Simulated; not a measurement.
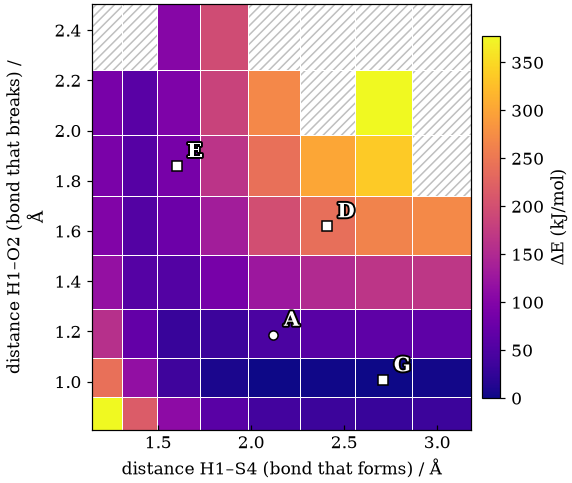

The reacting system CH5OS (fragments CH₄O + HS where the first distance is long, H₂S + CH₃O where the second is long), spin multiplicity 2. Coordinates scanned: (1) distance H1–S4 (bond that forms); (2) distance H1–O2 (bond that breaks). Relaxed at each point: all other coordinates. The grid has 8 × 8 points. At 9 points there is no value. Points are written as (first, second). Energies: kJ/mol, counted from the lowest grid point. Energies and slopes of some neighbouring points disagree (a jump in structure or state, or too coarse a mesh). Level of theory: UKS PBE-D4/def2-SVP.

Drawn: one coloured cell a grid point, hatched blanks where no value was computed, lettered points.

Question: Is A the lowest point of the computed grid?

Answer: No. A lies 47 kJ/mol above the lowest grid point, which is at (2.709 Å, 1.005 Å).

Question: Rank the lettered points by energy, lowest first.

Answer: G (0 kJ/mol), A (47 kJ/mol), E (87 kJ/mol), D (239 kJ/mol).

Timing: the run behind this (8 atoms in its input) took 39 min of wall time on one thread of Arm Neoverse V2. The command was `dft run input.yaml --threads 1 --pin off --max-ram 2560MiB --backend cpu --events-out ev --progress --plain --runs-dir out`. The host was shared with other jobs. The program was a development build.
